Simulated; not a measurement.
CH6F2Si2 (SMILES F[SiH2]C[SiH2]F)

Input file:

```
crystal:
  periodic: [false, false, false]
  atoms:
    - {symbol: F, position_ang: [-2.727158, -0.975035, 0.318751]}
    - {symbol: Si, position_ang: [-1.395532, -0.604808, -0.490710]}
    - {symbol: C, position_ang: [-0.130936, 0.055680, 0.696181]}
    - {symbol: Si, position_ang: [1.508677, 0.549411, -0.019395]}
    - {symbol: F, position_ang: [2.449199, 1.092342, 1.157961]}
    - {symbol: H, position_ang: [-1.760355, 0.412072, -1.506802]}
    - {symbol: H, position_ang: [-0.916930, -1.843720, -1.150783]}
    - {symbol: H, position_ang: [0.048212, -0.707901, 1.462470]}
    - {symbol: H, position_ang: [-0.560206, 0.930427, 1.199064]}
    - {symbol: H, position_ang: [1.355212, 1.644734, -1.007513]}
    - {symbol: H, position_ang: [2.195117, -0.610304, -0.638624]}
basis:
  gaussian: {orbitals: def2-TZVPP}
hamiltonian: {xc: pbe0, dispersion: d4}
output: {orbitals: {seedname: orbitals}}
```

Run with:

```sh
dft run in.yaml --threads 4 --pin off --events-out ev --progress --plain --max-ram 10444MiB
```

Geometry: PBE0-D4/def2-TZVP.

All numbers below come from an electronic-structure code, RKS PBE0-D4/def2-TZVPP.

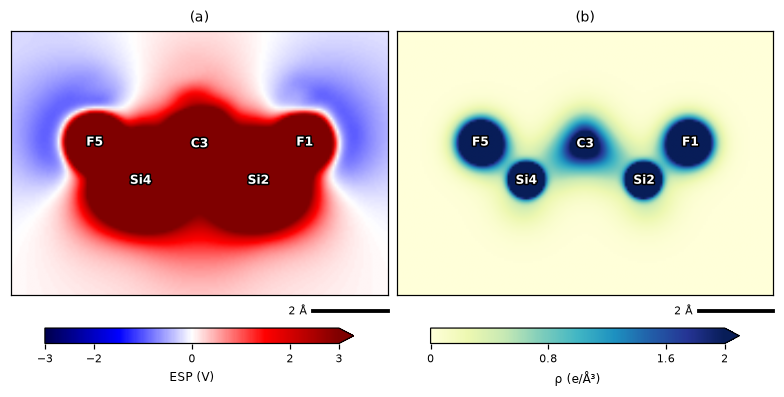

Figure 1. (a) electrostatic potential; (b) total electron density on the plane of atoms F1, Si2 and C3.

**Read the bonding off the picture.**

- The plane passes through F, Si and C nuclei.
- Si–F (1.60 Å): ρ at the midpoint is about 1.2 e/Å³.
- C–Si (1.86 Å): ρ at the midpoint is about 0.98 e/Å³.
- In this plane, outside the dense part of the molecule, the potential is most negative (−1.0 V) near F1 and F5.

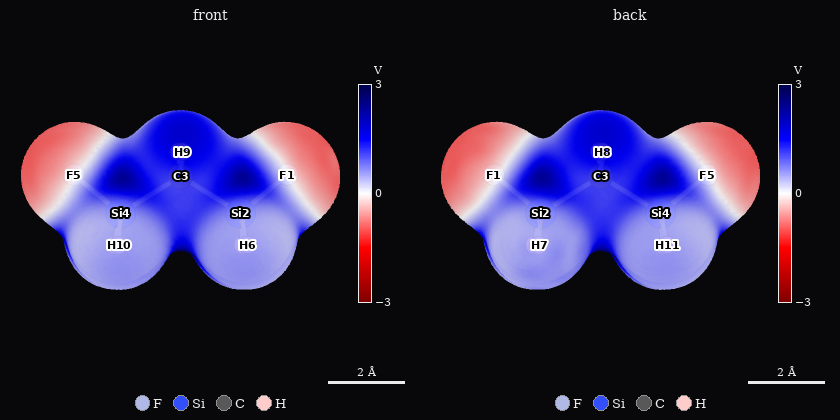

Figure 2. The molecular electrostatic potential painted on the density surface at 0.004 e/bohr³, seen from the front and from behind; the colour scale runs from red (negative) to blue (positive).

**Describe the electrostatic potential map.**

The most negative region (about −0.9 V) lies over F1 and F5, the most positive (about +2.9 V) over Si2 and Si4.

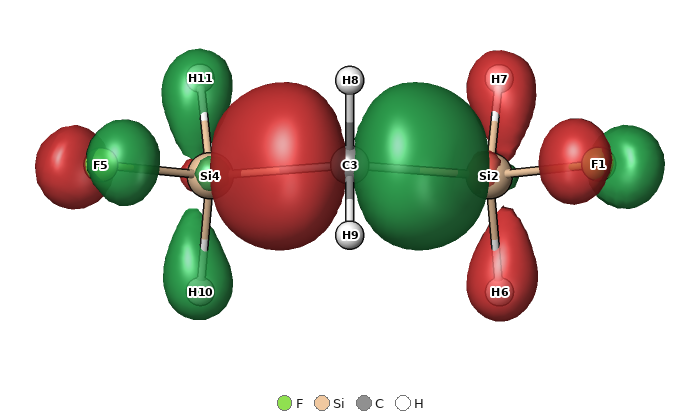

Figure 3. The HOMO at ±0.15 Å⁻³ᐟ² (green and red are the two phases), seen from one side.

**Where does this orbital lie, and at what energy?**

By Hirshfeld shares it lies mainly on C3 (about 35 %), Si2 (about 15 %), Si4 (about 15 %), F1 (about 10 %) and F5 (about 10 %). Its energy is −9.34 eV.

The PBE0-D4/def2-TZVPP single point behind this (11 atoms in its input) took 2.2 s (wall time) on 4 threads of AMD EPYC 9B14. The host was shared, and the program was a development build.
